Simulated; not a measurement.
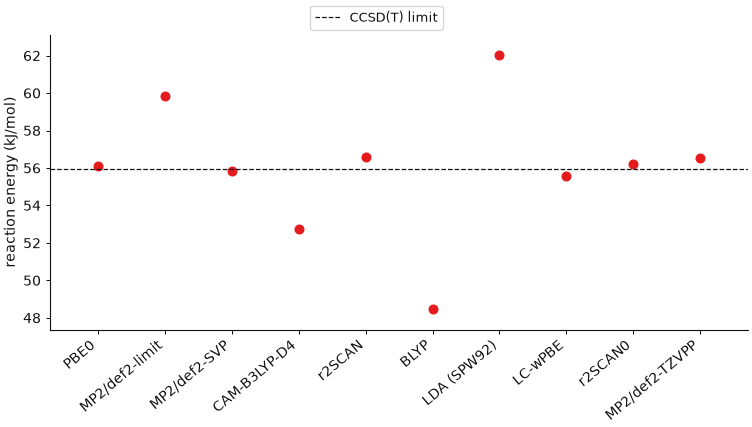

Electronic reaction energy of CH₅BClFOSi (OCB(F)[SiH2]Cl) + CH₅BO (CBO) → C₂H₇BO₂ (CBOCO) + BSiH₃ClF (FB[SiH2]Cl) (SMILES in brackets) at several levels (functionals in def2-TZVPP unless a basis is named), isolated molecules at PBE0-D4 triple-zeta geometries, minima by their frequencies, no zero-point or thermal terms. The line is frozen-core CCSD(T) at the basis limit (MP2 extrapolated from triple and quadruple zeta, plus CCSD(T) less MP2 in a smaller set). No dispersion term is added to PBE0, r2SCAN, BLYP, LC-wPBE and r2SCAN0. The distance of MP2/def2-SVP and MP2/def2-TZVPP to the limit includes basis error.

What do zero-point energy and temperature add?

Answer. Zero-point change −0.9 kJ/mol; at 298.15 K and 1 bar the CCSD(T) limit plus thermal terms gives an enthalpy of reaction of 54.5 and a free energy of 52.6 kJ/mol (harmonic PBE0-D4 modes, ideal gas).

Which level comes closest to the line (CCSD(T) limit), and which misses most?

Answer. Closest MP2/def2-SVP (55.8 kJ/mol) and PBE0 (56.1 kJ/mol), against 56.0 kJ/mol; farthest BLYP (48.4 kJ/mol).

Note: one conformer of each flexible molecule.
